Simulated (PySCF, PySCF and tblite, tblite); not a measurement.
# C5H13O2+: a path driven as rotation about a bond, and NMR exchange

Aim: the barrier and rate of rotation about a bond in C5H13O2+ (`COCCC[OH+]C`), and what it does to NMR lines.

Computed with tblite 0.8.0 (tight binding) and PySCF 2.14.0 (DFT, with response routines of our own); each step states its level. Atoms count from 0 throughout.

### 1 The starting structure

20 atoms, charge 1, multiplicity 1; geometry from: force field or distance geometry start.

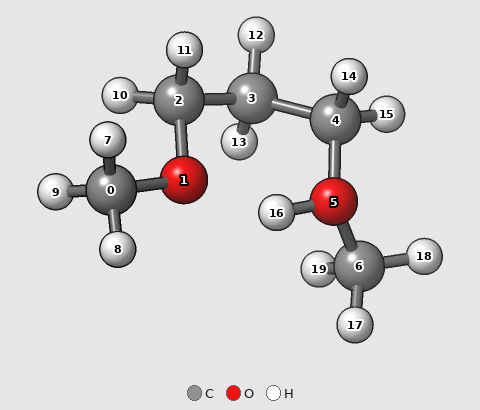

The starting geometry (carbon grey, oxygen red, hydrogen white), atoms numbered.

### 2 GFN2-xTB relaxation, start minimum

What the job is given:

```
{"job": {"xc": "GFN2-xTB", "basis": "xTB", "kind": "relax"}, "charge": 1, "multiplicity": 1}
C      2.343500     0.356600    -1.289600
O      1.060600     0.170700    -0.655400
C      1.116600    -1.009300     0.196900
C     -0.311500    -1.241800     0.701600
C     -0.947600     0.009500     1.312900
O     -1.021100     1.063800     0.347700
C     -2.201000     1.118700    -0.415500
H      3.128500     0.494500    -0.536100
H      2.276100     1.262100    -1.895900
H      2.557600    -0.490100    -1.936500
H      1.449100    -1.875300    -0.381100
H      1.789000    -0.824800     1.029900
H     -0.299400    -2.047200     1.469200
H     -0.927600    -1.599800    -0.126500
H     -0.343100     0.380100     2.146100
H     -1.946900    -0.211700     1.711500
H     -0.202600     1.030500    -0.242800
H     -2.135600     1.952400    -1.105900
H     -3.064900     1.275000     0.247900
H     -2.324900     0.196800    -0.981300
```

On the command line:

```
$ OMP_NUM_THREADS=1 python ens_run.py task.json out
```

This one command runs the whole study; its stages follow in the order run.

What it wrote:

```text
step      E/eV     max force
  0    -680.44096    1.485
  1    -680.53880    0.707
  2    -680.56168    0.418
  3    -680.57147    0.361
  4    -680.58071    0.258
  5    -680.58708    0.250
  6    -680.59131    0.140
  7    -680.59363    0.117
  8    -680.59575    0.106
  9    -680.59822    0.131
 10    -680.60119    0.139
 11    -680.60450    0.131
 12    -680.60825    0.144
 13    -680.61276    0.160
 14    -680.61797    0.169
 15    -680.62317    0.171
 16    -680.62774    0.157
 17    -680.63121    0.127
 18    -680.63380    0.113
 19    -680.63587    0.099
 20    -680.63752    0.107
 21    -680.63920    0.105
 22    -680.64120    0.097
 23    -680.64326    0.102
 24    -680.64488    0.078
 25    -680.64603    0.074
 26    -680.64701    0.069
 27    -680.64793    0.070
 28    -680.64869    0.055
 29    -680.64937    0.063
 30    -680.65021    0.069
 31    -680.65141    0.093
 32    -680.65284    0.092
 33    -680.65420    0.069
 34    -680.65546    0.079
 35    -680.65682    0.081
 36    -680.65834    0.092
 37    -680.65971    0.076
 38    -680.66062    0.051
 39    -680.66122    0.056
 40    -680.66166    0.040
 41    -680.66194    0.042
 42    -680.66210    0.029
 43    -680.66224    0.029
 44    -680.66239    0.029
 45    -680.66255    0.029
 46    -680.66272    0.035
 47    -680.66289    0.037
 48    -680.66307    0.031
 49    -680.66328    0.032
 50    -680.66352    0.037
 51    -680.66378    0.033
 52    -680.66402    0.040
 53    -680.66423    0.040
 54    -680.66444    0.035
 55    -680.66468    0.043
 56    -680.66492    0.037
 57    -680.66512    0.027
 58    -680.66528    0.027
 59    -680.66546    0.037
 60    -680.66569    0.048
 61    -680.66596    0.047
 62    -680.66619    0.034
 63    -680.66635    0.026
 64    -680.66646    0.039
 65    -680.66658    0.036
 66    -680.66674    0.023
 67    -680.66687    0.024
 68    -680.66697    0.023
 69    -680.66704    0.017
 70    -680.66710    0.017
 71    -680.66715    0.014
 72    -680.66719    0.017
 73    -680.66724    0.017
 74    -680.66728    0.011
 75    -680.66732    0.011
 76    -680.66734    0.011
 77    -680.66735    0.010
 78    -680.66736    0.008
 79    -680.66737    0.006
 80    -680.66737    0.006
 81    -680.66738    0.007
 82    -680.66739    0.006
 83    -680.66740    0.006
 84    -680.66740    0.005
 85    -680.66741    0.006
 86    -680.66742    0.006
 87    -680.66742    0.007
 88    -680.66743    0.007
 89    -680.66744    0.006
 90    -680.66745    0.007
 91    -680.66746    0.008
 92    -680.66746    0.008
 93    -680.66747    0.007
 94    -680.66748    0.007
 95    -680.66749    0.006
 96    -680.66750    0.010
 97    -680.66751    0.011
 98    -680.66752    0.009
 99    -680.66752    0.006
100    -680.66753    0.005
101    -680.66753    0.005
102    -680.66754    0.005
103    -680.66754    0.007
104    -680.66755    0.005
105    -680.66755    0.004
106    -680.66755    0.004
107    -680.66756    0.005
108    -680.66756    0.005
109    -680.66756    0.003
110    -680.66756    0.003
111    -680.66757    0.002
```

Relaxing gained 0.227 eV and moved the atoms by 0.23 Å on average (rms).

### 3 Relaxed scan, rotation

What the job is given:

```
{"job": {"xc": "GFN2-xTB", "basis": "xTB", "coordinate": [["t", [3, 4, 5, 6], 0.16666666666666666], ["t", [3, 4, 5, 16], 0.16666666666666666], ["t", [14, 4, 5, 6], 0.16666666666666666], ["t", [14, 4, 5, 16], 0.16666666666666666], ["t", [15, 4, 5, 6], 0.16666666666666666], ["t", [15, 4, 5, 16], 0.16666666666666666]], "kind": "drive"}, "charge": 1, "multiplicity": 1}
C      2.189991     0.446478    -1.292834
O      0.939658    -0.064287    -0.842853
C      1.043269    -1.077361     0.169325
C     -0.361023    -1.314611     0.721510
C     -0.905674    -0.035874     1.346480
O     -0.886911     1.061089     0.387567
C     -2.062013     1.171753    -0.436684
H      2.741759     0.912522    -0.472960
H      1.968439     1.183445    -2.061154
H      2.788749    -0.356830    -1.723278
H      1.452315    -1.990889    -0.272411
H      1.721937    -0.738339     0.961946
H     -0.326835    -2.098066     1.476652
H     -1.012406    -1.656048    -0.084679
H     -0.269979     0.294655     2.172903
H     -1.923968    -0.164109     1.716618
H     -0.036339     0.775449    -0.246567
H     -1.904345     2.013187    -1.108861
H     -2.919135     1.382304     0.201898
H     -2.242639     0.266210    -1.015343
```

What it wrote:

```text
point  coordinate     E/eV
  0    -17.200     -680.64271
  1     -2.300     -680.59425
  2     12.700     -680.54025
  3     27.700     -680.48550
  4     42.800     -680.48071
  5     57.800     -680.44118
  6     72.600     -680.38914
  7     87.800     -680.30719
```

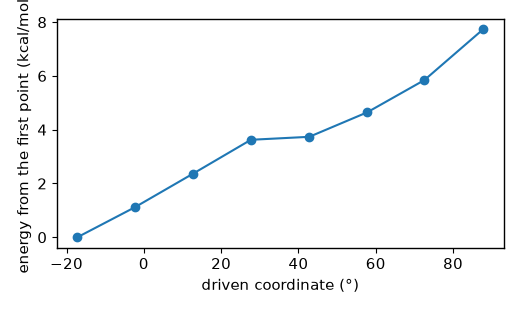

Energy along the scan.

### 4 Nudged elastic band, leg 1

The job, as its differences from that of step 3:

```diff
@@ -1,2 +1,2 @@
-{"job": {"xc": "GFN2-xTB", "basis": "xTB", "coordinate": [["t", [3, 4, 5, 6], 0.16666666666666666], ["t", [3, 4, 5, 16], 0.16666666666666666], ["t", [14, 4, 5, 6], 0.16666666666666666], ["t", [14, 4, 5, 16], 0.16666666666666666], ["t", [15, 4, 5, 6], 0.16666666666666666], ["t", [15, 4, 5, 16], 0.16666666666666666]], "kind": "drive"}, "charge": 1, "multiplicity": 1}
+{"job": {"xc": "GFN2-xTB", "basis": "xTB", "kind": "neb"}, "charge": 1, "multiplicity": 1}
 C      2.189991     0.446478    -1.292834
```

What it wrote:

```text
image   E - E0 / eV
  0       0.0000
  1       0.1097
  2       0.3148
  3      11.7114
  4       0.3136
  5       0.0857
  6       0.0154
```

The run did not converge, so its numbers are no properties of the molecule.

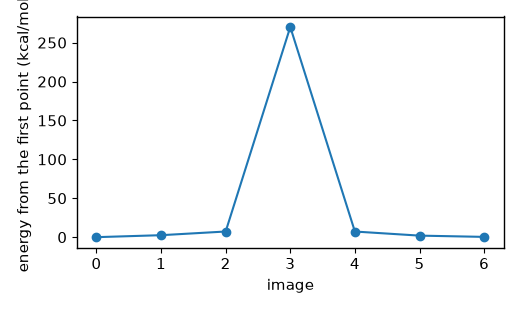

Energy along the band.

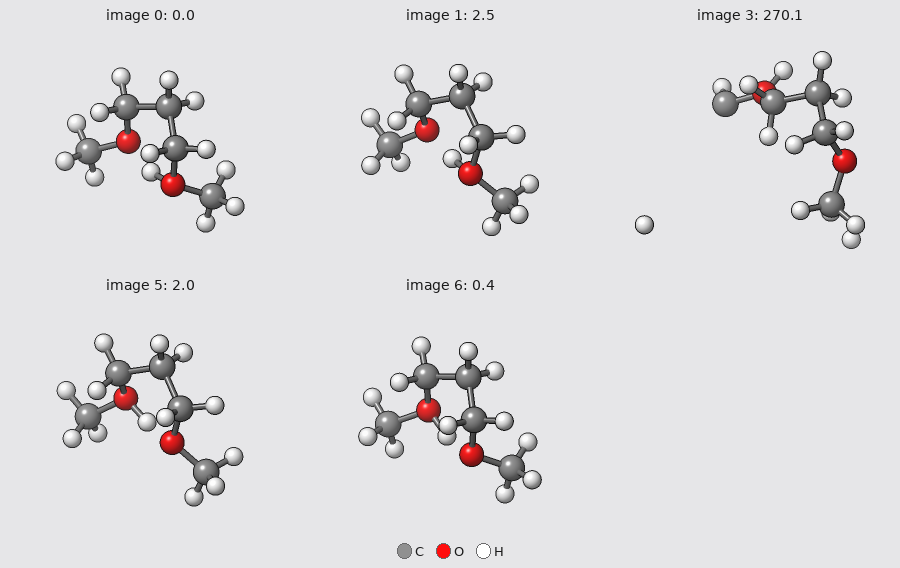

Images along the band, with energies in kcal/mol.

### 5 Saddle search, leg 1

What the job is given:

```
{"job": {"xc": "GFN2-xTB", "basis": "xTB", "kind": "saddle"}, "charge": 1, "multiplicity": 1}
C      2.068697     0.142084    -1.621495
O      0.937895    -0.454384    -0.962283
C      1.188293    -0.818787     0.427943
C     -0.129419    -1.215279     1.113002
C     -1.349126    -0.617151     0.389709
O     -1.043435     0.708211    -0.050581
C     -1.914283     1.749702     0.376004
H      2.409081     1.043341    -1.109742
H      1.766807     0.382922    -2.639351
H      2.874556    -0.590685    -1.648161
H      1.897137    -1.649332     0.419660
H      1.648320     0.033629     0.937164
H     -0.094786    -0.865689     2.144280
H     -0.245586    -2.297901     1.130376
H     -2.221726    -0.619758     1.043457
H     -1.585827    -1.223155    -0.493619
H      0.160377     0.215116    -0.891258
H     -1.425009     2.683517     0.107206
H     -2.061052     1.711632     1.456331
H     -2.880915     1.681969    -0.128641
```

What it wrote:

```text
step      E/eV     max force
  0    -680.30719   0.0691
  1    -680.31054   0.1270
  2    -680.30948   0.0399
  3    -680.31138   0.0494
  4    -680.31251   0.0987
  5    -680.31210   0.0246
  6    -680.31291   0.0271
  7    -680.31368   0.0383
  8    -680.31452   0.0428
  9    -680.31546   0.0405
 10    -680.31686   0.0373
 11    -680.31856   0.0240
 12    -680.31995   0.0694
 13    -680.31936   0.0078
 14    -680.32026   0.0193
 15    -680.32108   0.0222
 16    -680.32187   0.0121
 17    -680.32282   0.0348
 18    -680.32230   0.0050
 19    -680.32289   0.0127
 20    -680.32354   0.0164
 21    -680.32432   0.0098
 22    -680.32562   0.0292
 23    -680.32482   0.0068
 24    -680.32561   0.0117
 25    -680.32654   0.0143
 26    -680.32763   0.0118
 27    -680.32945   0.0233
 28    -680.33170   0.0292
 29    -680.33442   0.0332
 30    -680.33768   0.0363
 31    -680.34152   0.0297
 32    -680.34777   0.0550
 33    -680.35525   0.0657
 34    -680.36346   0.0729
 35    -680.36992   0.0634
 36    -680.38343   0.0704
 37    -680.39902   0.1026
 38    -680.41586   0.0935
 39    -680.41760   0.3349
 40    -680.41373   0.1094
 41    -680.41148   0.0585
 42    -680.40660   0.0782
 43    -680.40140   0.0702
 44    -680.39416   0.1294
 45    -680.39934   0.0533
 46    -680.39439   0.0514
 47    -680.38855   0.0705
 48    -680.38136   0.0693
 49    -680.37397   0.1408
 50    -680.38019   0.0409
 51    -680.38160   0.0436
 52    -680.38250   0.0587
 53    -680.38311   0.0592
 54    -680.38347   0.0526
 55    -680.38320   0.0503
 56    -680.38347   0.0721
 57    -680.38245   0.0937
 58    -680.37916   0.1455
 59    -680.37505   0.2557
 60    -680.38033   0.0641
 61    -680.38055   0.0221
 62    -680.38035   0.0241
 63    -680.38041   0.0077
 64    -680.38041   0.0014
lowest wavenumbers (cm-1): -93.6 106.1 153.9 169.9 174.5 229.8
```

Point group C1; 1 imaginary mode, 94i cm⁻¹, carried by C4, C3, H15, C6. It was not shown to link both ends.

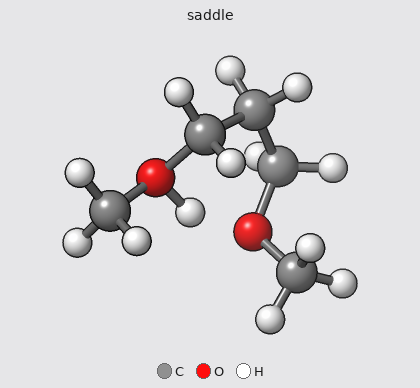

The saddle point.

### 6 Shieldings, start: revPBE/pcSseg-1

What the job is given:

```
{"job": {"kind": "nmr", "xc": "revPBE", "basis": "pcSseg-1", "pop": false}, "charge": 1, "multiplicity": 1}
C      2.189991     0.446478    -1.292834
O      0.939658    -0.064287    -0.842853
C      1.043269    -1.077361     0.169325
C     -0.361023    -1.314611     0.721510
C     -0.905674    -0.035874     1.346480
O     -0.886911     1.061089     0.387567
C     -2.062013     1.171753    -0.436684
H      2.741759     0.912522    -0.472960
H      1.968439     1.183445    -2.061154
H      2.788749    -0.356830    -1.723278
H      1.452315    -1.990889    -0.272411
H      1.721937    -0.738339     0.961946
H     -0.326835    -2.098066     1.476652
H     -1.012406    -1.656048    -0.084679
H     -0.269979     0.294655     2.172903
H     -1.923968    -0.164109     1.716618
H     -0.036339     0.775449    -0.246567
H     -1.904345     2.013187    -1.108861
H     -2.919135     1.382304     0.201898
H     -2.242639     0.266210    -1.015343
```

What it wrote:

```text
coarse grid: 15664 points
cycle   1  E = -348.2206375909  dE =  7.460e-01  |g| = 5.730e-01  |ddm| = 3.660e+00
cycle   2  E = -348.1528354335  dE =  6.780e-02  |g| = 8.299e-01  |ddm| = 9.714e-01
cycle   3  E = -348.2765905341  dE = -1.238e-01  |g| = 1.935e-01  |ddm| = 6.989e-01
cycle   4  E = -348.2833145496  dE = -6.724e-03  |g| = 4.741e-02  |ddm| = 1.457e-01
cycle   5  E = -348.2837266452  dE = -4.121e-04  |g| = 1.457e-02  |ddm| = 3.552e-02
cycle   6  E = -348.2837586570  dE = -3.201e-05  |g| = 6.443e-03  |ddm| = 1.231e-02
cycle   7  E = -348.2837663219  dE = -7.665e-06  |g| = 1.169e-03  |ddm| = 4.208e-03
final grid: 148296 points
cycle   8  E = -348.3653226655  dE = -9.645e-06  |g| = 2.972e-02  |ddm| = 4.330e-02
cycle   9  E = -348.3649357362  dE =  3.869e-04  |g| = 5.531e-02  |ddm| = 4.435e-02
cycle  10  E = -348.3654819714  dE = -5.462e-04  |g| = 4.056e-03  |ddm| = 3.000e-02
cycle  11  E = -348.3654858582  dE = -3.887e-06  |g| = 3.171e-04  |ddm| = 3.456e-03
cycle  12  E = -348.3654858785  dE = -2.022e-08  |g| = 1.061e-04  |ddm| = 3.432e-04
cycle  13  E = -348.3654858798  dE = -1.316e-09  |g| = 7.088e-05  |ddm| = 1.065e-04
cycle  14  E = -348.3654858806  dE = -8.821e-10  |g| = 1.248e-05  |ddm| = 4.662e-05
converged SCF energy = -348.3654858806

GIAO shielding tensors (ppm)
atom      isotropic    diamagn.    paramagn.     s11        s22        s33       span
  0 C      118.867     244.091    -125.224     83.142     90.492    182.966     99.825
  1 O      286.315     403.669    -117.354    248.095    292.836    318.015     69.919
  2 C      101.388     248.564    -147.176     66.449     87.401    150.314     83.865
  3 C      155.453     252.351     -96.899    139.746    157.717    168.895     29.150
  4 C       97.326     249.501    -152.175     59.017     79.996    152.965     93.948
  5 O      278.536     398.671    -120.135    239.716    267.212    328.679     88.964
  6 C      119.612     246.522    -126.911     80.331     95.131    183.372    103.041
  7 H       27.956      29.195      -1.239     24.125     25.684     34.059      9.934
  8 H       27.524      28.959      -1.434     23.529     24.970     34.074     10.545
  9 H       27.750      27.467       0.284     24.147     25.067     34.036      9.889
 10 H       27.120      29.942      -2.822     22.944     26.510     31.907      8.963
 11 H       27.705      32.049      -4.344     24.116     27.176     31.822      7.707
 12 H       29.817      29.298       0.520     25.487     26.833     37.131     11.644
 13 H       29.004      32.302      -3.298     25.767     27.837     33.407      7.640
 14 H       26.773      30.654      -3.881     22.613     25.957     31.750      9.137
 15 H       27.298      30.132      -2.834     22.877     27.103     31.916      9.039
 16 H       16.718      29.631     -12.913     -0.905      8.261     42.799     43.704
 17 H       27.520      28.579      -1.059     23.725     24.897     33.938     10.214
 18 H       27.794      27.448       0.346     24.383     25.068     33.931      9.548
 19 H       27.536      30.804      -3.269     23.705     25.808     33.094      9.390
```

It took 38 s on 1 thread of Arm Neoverse V1, shared host; peak memory 0.69 GiB.

This run: HOMO -11.34 eV, LUMO -4.27 eV.

[end of part 1 of 3]
